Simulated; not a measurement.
## Molecular dynamics, with input and output: BH4O (part 1 of 5)

- system: BH4O, multiplicity 2
- method: UKS BHLYP-D4/6-31G*

It belongs to a series of runs on one base structure; here: dynamics from the highest image of the converged band.

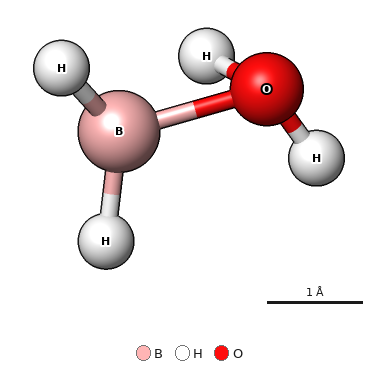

Fig. 1: The input geometry (ball-and-stick view, seen at a tilt).

## Input
```yaml
crystal:
  periodic: [false, false, false]
  atoms:
    - { symbol: B, position_ang: [-0.009493, -0.051033, 0.372719] }
    - { symbol: H, position_ang: [0.572809, -0.812559, 1.513313] }
    - { symbol: H, position_ang: [0.747092, 0.723104, -0.098481] }
    - { symbol: H, position_ang: [-1.082795, -0.352141, -0.027755] }
    - { symbol: O, position_ang: [0.035902, 0.035639, 1.988034] }
    - { symbol: H, position_ang: [-0.777915, -0.34411, 2.339274] }
magnetization:
  spin_polarized: true
  initial_magnetization: 1
basis:
  gaussian: { orbitals: "6-31G*" }
hamiltonian:
  xc: { name: BHLYP }
  dispersion: d4
md:
  timestep: 0.5
  n_steps: 200
  ensemble: nve
  temperature: 100.0
  initial_velocities: maxwell_boltzmann
  seed: 3577
```

Run on 1 thread of Arm Neoverse V2, 24 GiB of memory available, shared host.

Launched with:
```bash
dft run input.yaml --threads 1 --pin off --max-ram 2048MiB --backend cpu --events-out ev --progress --plain --runs-dir out
```

## Log
```
Engine: dft, aarch64-unknown-linux-gnu
Functional definition: BHLYP
  parameter a = 0.5
  exchange = (1 - a)*b88_x + a*exact_x
  correlation = lyp_c
436 factors; integrals over basis functions are off by at most 4.1e-4 eV
mean field evaluation 1: about -2782.0811 eV, gradient 2.0e1 eV
mean field evaluation 2: about -2782.2309 eV, gradient 2.1e1 eV
mean field evaluation 4: about -2783.6585 eV, gradient 5.7e-1 eV
mean field evaluation 8: about -2783.6784 eV, gradient 4.9e-2 eV
mean field evaluation 16: about -2783.6784 eV, gradient 1.1e-4 eV
mean field -2783.67843508 eV, -102.2982956442 hartree, gradient 2.9e-5 eV, S^2 0.754177; 0 other end points of the search recorded, 0 dependent functions left out
the calculation of the forces begins
reference -2783.67854760 eV, -102.2982997792 hartree; 9, 8 occupied and 29, 30 virtual orbitals, 436 factors
md step     0: t =     0.00 fs  T =   100.0 K  F+E_penalty+E_count = -2783.72300386 eV  E_kin = 0.051704 eV  conserved = -2783.67129987 eV  (27 SCF iters)
these checks for a lower state are left out or cut short: starts, cluster_reference, orbital_swaps, neighbouring_geometries, increment
436 factors; integrals over basis functions are off by at most 4.1e-4 eV
mean field -2783.67781109 eV, -102.2982727131 hartree, gradient 9.7e-6 eV, S^2 0.754180; 0 other end points of the search recorded, 0 dependent functions left out
the calculation of the forces begins
reference -2783.67792371 eV, -102.2982768517 hartree; 9, 8 occupied and 29, 30 virtual orbitals, 436 factors
md step     1: t =     0.50 fs  T =    98.8 K  F+E_penalty+E_count = -2783.72238081 eV  E_kin = 0.051091 eV  conserved = -2783.67128989 eV  (26 SCF iters)
[... from here on the SCF iterations and repeated set-up lines of each step are left out, up to the last step ...]
md step     2: t =     1.00 fs  T =    95.5 K  F+E_penalty+E_count = -2783.72065402 eV  E_kin = 0.049389 eV  conserved = -2783.67126541 eV  (26 SCF iters)
md step     3: t =     1.50 fs  T =    90.8 K  F+E_penalty+E_count = -2783.71820319 eV  E_kin = 0.046973 eV  conserved = -2783.67123029 eV  (27 SCF iters)
md step     4: t =     2.00 fs  T =    85.8 K  F+E_penalty+E_count = -2783.71557568 eV  E_kin = 0.044385 eV  conserved = -2783.67119038 eV  (25 SCF iters)
md step     5: t =     2.50 fs  T =    81.7 K  F+E_penalty+E_count = -2783.71339432 eV  E_kin = 0.042243 eV  conserved = -2783.67115182 eV  (26 SCF iters)
md step     6: t =     3.00 fs  T =    79.6 K  F+E_penalty+E_count = -2783.71226201 eV  E_kin = 0.041143 eV  conserved = -2783.67111906 eV  (25 SCF iters)
md step     7: t =     3.50 fs  T =    80.5 K  F+E_penalty+E_count = -2783.71269263 eV  E_kin = 0.041599 eV  conserved = -2783.67109332 eV  (26 SCF iters)
md step     8: t =     4.00 fs  T =    85.1 K  F+E_penalty+E_count = -2783.71509216 eV  E_kin = 0.044020 eV  conserved = -2783.67107209 eV  (26 SCF iters)
md step     9: t =     4.50 fs  T =    94.3 K  F+E_penalty+E_count = -2783.71979880 eV  E_kin = 0.048749 eV  conserved = -2783.67104945 eV  (26 SCF iters)
md step    10: t =     5.00 fs  T =   108.6 K  F+E_penalty+E_count = -2783.72717452 eV  E_kin = 0.056157 eV  conserved = -2783.67101801 eV  (25 SCF iters)
md step    11: t =     5.50 fs  T =   129.1 K  F+E_penalty+E_count = -2783.73772360 eV  E_kin = 0.066753 eV  conserved = -2783.67097071 eV  (26 SCF iters)
md step    12: t =     6.00 fs  T =   157.3 K  F+E_penalty+E_count = -2783.75220760 eV  E_kin = 0.081305 eV  conserved = -2783.67090303 eV  (27 SCF iters)
md step    13: t =     6.50 fs  T =   195.2 K  F+E_penalty+E_count = -2783.77172363 eV  E_kin = 0.100908 eV  conserved = -2783.67081513 eV  (26 SCF iters)
md step    14: t =     7.00 fs  T =   245.6 K  F+E_penalty+E_count = -2783.79771501 eV  E_kin = 0.127001 eV  conserved = -2783.67071378 eV  (31 SCF iters)
md step    15: t =     7.50 fs  T =   311.9 K  F+E_penalty+E_count = -2783.83188555 eV  E_kin = 0.161272 eV  conserved = -2783.67061392 eV  (31 SCF iters)
md step    16: t =     8.00 fs  T =   397.4 K  F+E_penalty+E_count = -2783.87599398 eV  E_kin = 0.205454 eV  conserved = -2783.67053949 eV  (30 SCF iters, 3 dispersion substeps)
md step    17: t =     8.50 fs  T =   504.8 K  F+E_penalty+E_count = -2783.93152066 eV  E_kin = 0.261001 eV  conserved = -2783.67051973 eV  (31 SCF iters, 3 dispersion substeps)
md step    18: t =     9.00 fs  T =   635.7 K  F+E_penalty+E_count = -2783.99924163 eV  E_kin = 0.328658 eV  conserved = -2783.67058354 eV  (30 SCF iters, 3 dispersion substeps)
md step    19: t =     9.50 fs  T =   789.2 K  F+E_penalty+E_count = -2784.07879800 eV  E_kin = 0.408050 eV  conserved = -2783.67074760 eV  (27 SCF iters, 3 dispersion substeps)
md step    20: t =    10.00 fs  T =   962.0 K  F+E_penalty+E_count = -2784.16840826 eV  E_kin = 0.497401 eV  conserved = -2783.67100733 eV  (31 SCF iters, 3 dispersion substeps)
md step    21: t =    10.50 fs  T =  1147.9 K  F+E_penalty+E_count = -2784.26486705 eV  E_kin = 0.593535 eV  conserved = -2783.67133245 eV  (32 SCF iters, 3 dispersion substeps)
md step    22: t =    11.00 fs  T =  1338.9 K  F+E_penalty+E_count = -2784.36392334 eV  E_kin = 0.692250 eV  conserved = -2783.67167313 eV  (32 SCF iters, 3 dispersion substeps)
md step    23: t =    11.50 fs  T =  1526.0 K  F+E_penalty+E_count = -2784.46096107 eV  E_kin = 0.788984 eV  conserved = -2783.67197747 eV  (32 SCF iters, 3 dispersion substeps)
md step    24: t =    12.00 fs  T =  1701.1 K  F+E_penalty+E_count = -2784.55173132 eV  E_kin = 0.879528 eV  conserved = -2783.67220286 eV  (32 SCF iters, 3 dispersion substeps)
md step    25: t =    12.50 fs  T =  1857.9 K  F+E_penalty+E_count = -2784.63295017 eV  E_kin = 0.960624 eV  conserved = -2783.67232647 eV  (32 SCF iters, 3 dispersion substeps)
md step    26: t =    13.00 fs  T =  1992.7 K  F+E_penalty+E_count = -2784.70265230 eV  E_kin = 1.030308 eV  conserved = -2783.67234451 eV  (33 SCF iters, 3 dispersion substeps)
md step    27: t =    13.50 fs  T =  2104.3 K  F+E_penalty+E_count = -2784.76028157 eV  E_kin = 1.088012 eV  conserved = -2783.67226964 eV  (32 SCF iters, 3 dispersion substeps)
md step    28: t =    14.00 fs  T =  2194.1 K  F+E_penalty+E_count = -2784.80654196 eV  E_kin = 1.134414 eV  conserved = -2783.67212749 eV  (33 SCF iters, 3 dispersion substeps)
md step    29: t =    14.50 fs  T =  2265.0 K  F+E_penalty+E_count = -2784.84305963 eV  E_kin = 1.171110 eV  conserved = -2783.67194997 eV  (33 SCF iters, 3 dispersion substeps)
md step    30: t =    15.00 fs  T =  2321.2 K  F+E_penalty+E_count = -2784.87192778 eV  E_kin = 1.200154 eV  conserved = -2783.67177341 eV  (32 SCF iters, 3 dispersion substeps)
md step    31: t =    15.50 fs  T =  2366.4 K  F+E_penalty+E_count = -2784.89517845 eV  E_kin = 1.223547 eV  conserved = -2783.67163119 eV  (33 SCF iters, 3 dispersion substeps)
md step    32: t =    16.00 fs  T =  2403.6 K  F+E_penalty+E_count = -2784.91432125 eV  E_kin = 1.242777 eV  conserved = -2783.67154446 eV  (34 SCF iters, 3 dispersion substeps)
md step    33: t =    16.50 fs  T =  2434.3 K  F+E_penalty+E_count = -2784.93016199 eV  E_kin = 1.258643 eV  conserved = -2783.67151863 eV  (33 SCF iters, 3 dispersion substeps)
md step    34: t =    17.00 fs  T =  2458.8 K  F+E_penalty+E_count = -2784.94284472 eV  E_kin = 1.271290 eV  conserved = -2783.67155446 eV  (33 SCF iters, 3 dispersion substeps)
md step    35: t =    17.50 fs  T =  2476.1 K  F+E_penalty+E_count = -2784.95189251 eV  E_kin = 1.280258 eV  conserved = -2783.67163438 eV  (33 SCF iters, 3 dispersion substeps)
md step    36: t =    18.00 fs  T =  2484.5 K  F+E_penalty+E_count = -2784.95633472 eV  E_kin = 1.284603 eV  conserved = -2783.67173133 eV  (28 SCF iters, 3 dispersion substeps)
md step    37: t =    18.50 fs  T =  2481.8 K  F+E_penalty+E_count = -2784.95501812 eV  E_kin = 1.283201 eV  conserved = -2783.67181684 eV  (32 SCF iters, 3 dispersion substeps)
md step    38: t =    19.00 fs  T =  2466.2 K  F+E_penalty+E_count = -2784.94697929 eV  E_kin = 1.275111 eV  conserved = -2783.67186867 eV  (32 SCF iters, 3 dispersion substeps)
md step    39: t =    19.50 fs  T =  2436.7 K  F+E_penalty+E_count = -2784.93174961 eV  E_kin = 1.259876 eV  conserved = -2783.67187362 eV  (30 SCF iters, 3 dispersion substeps)
md step    40: t =    20.00 fs  T =  2393.8 K  F+E_penalty+E_count = -2784.90954228 eV  E_kin = 1.237715 eV  conserved = -2783.67182732 eV  (30 SCF iters, 3 dispersion substeps)
md step    41: t =    20.50 fs  T =  2339.4 K  F+E_penalty+E_count = -2784.88131873 eV  E_kin = 1.209585 eV  conserved = -2783.67173326 eV  (30 SCF iters, 3 dispersion substeps)
md step    42: t =    21.00 fs  T =  2276.7 K  F+E_penalty+E_count = -2784.84874579 eV  E_kin = 1.177146 eV  conserved = -2783.67160004 eV  (30 SCF iters, 3 dispersion substeps)
md step    43: t =    21.50 fs  T =  2209.9 K  F+E_penalty+E_count = -2784.81406571 eV  E_kin = 1.142624 eV  conserved = -2783.67144141 eV  (30 SCF iters, 3 dispersion substeps)
md step    44: t =    22.00 fs  T =  2144.2 K  F+E_penalty+E_count = -2784.77989029 eV  E_kin = 1.108616 eV  conserved = -2783.67127473 eV  (30 SCF iters, 3 dispersion substeps)
md step    45: t =    22.50 fs  T =  2084.6 K  F+E_penalty+E_count = -2784.74893532 eV  E_kin = 1.077816 eV  conserved = -2783.67111980 eV  (30 SCF iters, 3 dispersion substeps)
md step    46: t =    23.00 fs  T =  2036.1 K  F+E_penalty+E_count = -2784.72371598 eV  E_kin = 1.052720 eV  conserved = -2783.67099634 eV  (30 SCF iters, 3 dispersion substeps)
md step    47: t =    23.50 fs  T =  2002.4 K  F+E_penalty+E_count = -2784.70624431 eV  E_kin = 1.035324 eV  conserved = -2783.67092012 eV  (26 SCF iters, 3 dispersion substeps)
md step    48: t =    24.00 fs  T =  1986.1 K  F+E_penalty+E_count = -2784.69778440 eV  E_kin = 1.026884 eV  conserved = -2783.67090010 eV  (26 SCF iters, 3 dispersion substeps)
md step    49: t =    24.50 fs  T =  1987.8 K  F+E_penalty+E_count = -2784.69871431 eV  E_kin = 1.027778 eV  conserved = -2783.67093597 eV  (26 SCF iters, 3 dispersion substeps)
md step    50: t =    25.00 fs  T =  2006.6 K  F+E_penalty+E_count = -2784.70852788 eV  E_kin = 1.037509 eV  conserved = -2783.67101875 eV  (25 SCF iters, 3 dispersion substeps)
md step    51: t =    25.50 fs  T =  2040.1 K  F+E_penalty+E_count = -2784.72596719 eV  E_kin = 1.054833 eV  conserved = -2783.67113431 eV  (24 SCF iters, 3 dispersion substeps)
md step    52: t =    26.00 fs  T =  2084.9 K  F+E_penalty+E_count = -2784.74923372 eV  E_kin = 1.077966 eV  conserved = -2783.67126807 eV  (26 SCF iters, 3 dispersion substeps)
md step    53: t =    26.50 fs  T =  2136.8 K  F+E_penalty+E_count = -2784.77620970 eV  E_kin = 1.104801 eV  conserved = -2783.67140834 eV  (26 SCF iters, 3 dispersion substeps)
md step    54: t =    27.00 fs  T =  2191.5 K  F+E_penalty+E_count = -2784.80464084 eV  E_kin = 1.133094 eV  conserved = -2783.67154654 eV  (26 SCF iters, 3 dispersion substeps)
md step    55: t =    27.50 fs  T =  2244.7 K  F+E_penalty+E_count = -2784.83227350 eV  E_kin = 1.160598 eV  conserved = -2783.67167575 eV  (30 SCF iters, 3 dispersion substeps)
md step    56: t =    28.00 fs  T =  2292.2 K  F+E_penalty+E_count = -2784.85697776 eV  E_kin = 1.185183 eV  conserved = -2783.67179491 eV  (27 SCF iters, 3 dispersion substeps)
md step    57: t =    28.50 fs  T =  2330.5 K  F+E_penalty+E_count = -2784.87685087 eV  E_kin = 1.204970 eV  conserved = -2783.67188091 eV  (30 SCF iters, 3 dispersion substeps)
md step    58: t =    29.00 fs  T =  2356.7 K  F+E_penalty+E_count = -2784.89041981 eV  E_kin = 1.218491 eV  conserved = -2783.67192919 eV  (30 SCF iters, 3 dispersion substeps)
md step    59: t =    29.50 fs  T =  2369.0 K  F+E_penalty+E_count = -2784.89680278 eV  E_kin = 1.224863 eV  conserved = -2783.67193947 eV  (30 SCF iters, 3 dispersion substeps)
md step    60: t =    30.00 fs  T =  2367.2 K  F+E_penalty+E_count = -2784.89582242 eV  E_kin = 1.223930 eV  conserved = -2783.67189205 eV  (30 SCF iters, 3 dispersion substeps)
md step    61: t =    30.50 fs  T =  2352.4 K  F+E_penalty+E_count = -2784.88810414 eV  E_kin = 1.216303 eV  conserved = -2783.67180071 eV  (31 SCF iters, 3 dispersion substeps)
md step    62: t =    31.00 fs  T =  2327.3 K  F+E_penalty+E_count = -2784.87496732 eV  E_kin = 1.203290 eV  conserved = -2783.67167769 eV  (25 SCF iters, 3 dispersion substeps)
md step    63: t =    31.50 fs  T =  2295.2 K  F+E_penalty+E_count = -2784.85824710 eV  E_kin = 1.186707 eV  conserved = -2783.67153961 eV  (25 SCF iters, 3 dispersion substeps)
md step    64: t =    32.00 fs  T =  2260.2 K  F+E_penalty+E_count = -2784.84003507 eV  E_kin = 1.168631 eV  conserved = -2783.67140423 eV  (25 SCF iters, 3 dispersion substeps)
md step    65: t =    32.50 fs  T =  2226.3 K  F+E_penalty+E_count = -2784.82239797 eV  E_kin = 1.151111 eV  conserved = -2783.67128747 eV  (25 SCF iters, 3 dispersion substeps)
md step    66: t =    33.00 fs  T =  2197.0 K  F+E_penalty+E_count = -2784.80712334 eV  E_kin = 1.135922 eV  conserved = -2783.67120113 eV  (25 SCF iters, 3 dispersion substeps)
md step    67: t =    33.50 fs  T =  2174.6 K  F+E_penalty+E_count = -2784.79552493 eV  E_kin = 1.124379 eV  conserved = -2783.67114614 eV  (25 SCF iters, 3 dispersion substeps)
md step    68: t =    34.00 fs  T =  2160.8 K  F+E_penalty+E_count = -2784.78836241 eV  E_kin = 1.117229 eV  conserved = -2783.67113357 eV  (25 SCF iters, 3 dispersion substeps)
md step    69: t =    34.50 fs  T =  2155.8 K  F+E_penalty+E_count = -2784.78579930 eV  E_kin = 1.114646 eV  conserved = -2783.67115345 eV  (25 SCF iters, 3 dispersion substeps)
md step    70: t =    35.00 fs  T =  2159.0 K  F+E_penalty+E_count = -2784.78749411 eV  E_kin = 1.116296 eV  conserved = -2783.67119762 eV  (24 SCF iters, 3 dispersion substeps)
md step    71: t =    35.50 fs  T =  2169.0 K  F+E_penalty+E_count = -2784.79272361 eV  E_kin = 1.121468 eV  conserved = -2783.67125540 eV  (24 SCF iters, 3 dispersion substeps)
md step    72: t =    36.00 fs  T =  2184.0 K  F+E_penalty+E_count = -2784.80054917 eV  E_kin = 1.129234 eV  conserved = -2783.67131539 eV  (24 SCF iters, 3 dispersion substeps)
md step    73: t =    36.50 fs  T =  2202.2 K  F+E_penalty+E_count = -2784.80999455 eV  E_kin = 1.138627 eV  conserved = -2783.67136718 eV  (24 SCF iters, 3 dispersion substeps)
md step    74: t =    37.00 fs  T =  2221.9 K  F+E_penalty+E_count = -2784.82020644 eV  E_kin = 1.148803 eV  conserved = -2783.67140388 eV  (24 SCF iters, 3 dispersion substeps)
md step    75: t =    37.50 fs  T =  2241.9 K  F+E_penalty+E_count = -2784.83056235 eV  E_kin = 1.159138 eV  conserved = -2783.67142390 eV  (24 SCF iters, 3 dispersion substeps)
md step    76: t =    38.00 fs  T =  2261.5 K  F+E_penalty+E_count = -2784.84069816 eV  E_kin = 1.169267 eV  conserved = -2783.67143151 eV  (24 SCF iters, 3 dispersion substeps)
md step    77: t =    38.50 fs  T =  2280.3 K  F+E_penalty+E_count = -2784.85044662 eV  E_kin = 1.179011 eV  conserved = -2783.67143543 eV  (27 SCF iters, 3 dispersion substeps)
md step    78: t =    39.00 fs  T =  2298.2 K  F+E_penalty+E_count = -2784.85970640 eV  E_kin = 1.188260 eV  conserved = -2783.67144599 eV  (24 SCF iters, 3 dispersion substeps)
md step    79: t =    39.50 fs  T =  2314.7 K  F+E_penalty+E_count = -2784.86828822 eV  E_kin = 1.196817 eV  conserved = -2783.67147086 eV  (24 SCF iters, 3 dispersion substeps)
md step    80: t =    40.00 fs  T =  2329.2 K  F+E_penalty+E_count = -2784.87580049 eV  E_kin = 1.204289 eV  conserved = -2783.67151174 eV  (24 SCF iters, 3 dispersion substeps)
md step    81: t =    40.50 fs  T =  2340.4 K  F+E_penalty+E_count = -2784.88162474 eV  E_kin = 1.210061 eV  conserved = -2783.67156327 eV  (24 SCF iters, 3 dispersion substeps)
md step    82: t =    41.00 fs  T =  2346.8 K  F+E_penalty+E_count = -2784.88499810 eV  E_kin = 1.213383 eV  conserved = -2783.67161465 eV  (24 SCF iters, 3 dispersion substeps)
md step    83: t =    41.50 fs  T =  2347.1 K  F+E_penalty+E_count = -2784.88517860 eV  E_kin = 1.213526 eV  conserved = -2783.67165275 eV  (24 SCF iters, 3 dispersion substeps)
md step    84: t =    42.00 fs  T =  2340.2 K  F+E_penalty+E_count = -2784.88164301 eV  E_kin = 1.209976 eV  conserved = -2783.67166688 eV  (24 SCF iters, 3 dispersion substeps)
md step    85: t =    42.50 fs  T =  2325.9 K  F+E_penalty+E_count = -2784.87425243 eV  E_kin = 1.202601 eV  conserved = -2783.67165095 eV  (24 SCF iters, 3 dispersion substeps)
md step    86: t =    43.00 fs  T =  2304.9 K  F+E_penalty+E_count = -2784.86334359 eV  E_kin = 1.191738 eV  conserved = -2783.67160523 eV  (24 SCF iters, 3 dispersion substeps)
md step    87: t =    43.50 fs  T =  2278.7 K  F+E_penalty+E_count = -2784.84972256 eV  E_kin = 1.178186 eV  conserved = -2783.67153615 eV  (24 SCF iters, 3 dispersion substeps)
md step    88: t =    44.00 fs  T =  2249.6 K  F+E_penalty+E_count = -2784.83456385 eV  E_kin = 1.163110 eV  conserved = -2783.67145399 eV  (24 SCF iters, 3 dispersion substeps)
md step    89: t =    44.50 fs  T =  2220.1 K  F+E_penalty+E_count = -2784.81924566 eV  E_kin = 1.147875 eV  conserved = -2783.67137089 eV  (24 SCF iters, 3 dispersion substeps)
md step    90: t =    45.00 fs  T =  2193.0 K  F+E_penalty+E_count = -2784.80515214 eV  E_kin = 1.133857 eV  conserved = -2783.67129505 eV  (24 SCF iters, 3 dispersion substeps)
md step    91: t =    45.50 fs  T =  2170.5 K  F+E_penalty+E_count = -2784.79350194 eV  E_kin = 1.122261 eV  conserved = -2783.67124122 eV  (24 SCF iters, 3 dispersion substeps)
md step    92: t =    46.00 fs  T =  2154.6 K  F+E_penalty+E_count = -2784.78519965 eV  E_kin = 1.113990 eV  conserved = -2783.67120966 eV  (24 SCF iters, 3 dispersion substeps)
md step    93: t =    46.50 fs  T =  2146.0 K  F+E_penalty+E_count = -2784.78078456 eV  E_kin = 1.109583 eV  conserved = -2783.67120167 eV  (24 SCF iters, 3 dispersion substeps)
md step    94: t =    47.00 fs  T =  2145.3 K  F+E_penalty+E_count = -2784.78041204 eV  E_kin = 1.109198 eV  conserved = -2783.67121430 eV  (24 SCF iters, 3 dispersion substeps)
md step    95: t =    47.50 fs  T =  2152.0 K  F+E_penalty+E_count = -2784.78390160 eV  E_kin = 1.112660 eV  conserved = -2783.67124173 eV  (24 SCF iters, 3 dispersion substeps)
md step    96: t =    48.00 fs  T =  2165.3 K  F+E_penalty+E_count = -2784.79082820 eV  E_kin = 1.119550 eV  conserved = -2783.67127819 eV  (24 SCF iters, 3 dispersion substeps)
md step    97: t =    48.50 fs  T =  2184.2 K  F+E_penalty+E_count = -2784.80063402 eV  E_kin = 1.129321 eV  conserved = -2783.67131289 eV  (24 SCF iters, 3 dispersion substeps)
md step    98: t =    49.00 fs  T =  2207.6 K  F+E_penalty+E_count = -2784.81276618 eV  E_kin = 1.141425 eV  conserved = -2783.67134154 eV  (24 SCF iters, 3 dispersion substeps)
md step    99: t =    49.50 fs  T =  2234.6 K  F+E_penalty+E_count = -2784.82674895 eV  E_kin = 1.155384 eV  conserved = -2783.67136488 eV  (24 SCF iters, 3 dispersion substeps)
md step   100: t =    50.00 fs  T =  2264.4 K  F+E_penalty+E_count = -2784.84216672 eV  E_kin = 1.170776 eV  conserved = -2783.67139041 eV  (28 SCF iters, 3 dispersion substeps)
md step   101: t =    50.50 fs  T =  2296.0 K  F+E_penalty+E_count = -2784.85855629 eV  E_kin = 1.187128 eV  conserved = -2783.67142831 eV  (23 SCF iters, 3 dispersion substeps)
md step   102: t =    51.00 fs  T =  2328.2 K  F+E_penalty+E_count = -2784.87525046 eV  E_kin = 1.203763 eV  conserved = -2783.67148761 eV  (24 SCF iters, 3 dispersion substeps)
md step   103: t =    51.50 fs  T =  2359.0 K  F+E_penalty+E_count = -2784.89125653 eV  E_kin = 1.219688 eV  conserved = -2783.67156839 eV  (24 SCF iters, 3 dispersion substeps)
md step   104: t =    52.00 fs  T =  2385.9 K  F+E_penalty+E_count = -2784.90525637 eV  E_kin = 1.233594 eV  conserved = -2783.67166191 eV  (24 SCF iters, 3 dispersion substeps)
md step   105: t =    52.50 fs  T =  2406.0 K  F+E_penalty+E_count = -2784.91575266 eV  E_kin = 1.244003 eV  conserved = -2783.67174975 eV  (24 SCF iters, 3 dispersion substeps)
md step   106: t =    53.00 fs  T =  2416.7 K  F+E_penalty+E_count = -2784.92134906 eV  E_kin = 1.249537 eV  conserved = -2783.67181182 eV  (24 SCF iters, 3 dispersion substeps)
md step   107: t =    53.50 fs  T =  2416.1 K  F+E_penalty+E_count = -2784.92106640 eV  E_kin = 1.249236 eV  conserved = -2783.67183070 eV  (24 SCF iters, 3 dispersion substeps)
md step   108: t =    54.00 fs  T =  2403.7 K  F+E_penalty+E_count = -2784.91460715 eV  E_kin = 1.242808 eV  conserved = -2783.67179870 eV  (26 SCF iters, 3 dispersion substeps)
md step   109: t =    54.50 fs  T =  2380.4 K  F+E_penalty+E_count = -2784.90247844 eV  E_kin = 1.230761 eV  conserved = -2783.67171774 eV  (25 SCF iters, 3 dispersion substeps)
```

Run time: the BHLYP-D4/6-31G* dynamics run behind this (6 atoms in its input) needed 3 min of wall time on one thread of Arm Neoverse V2. The machine was shared, and the program was a development build.
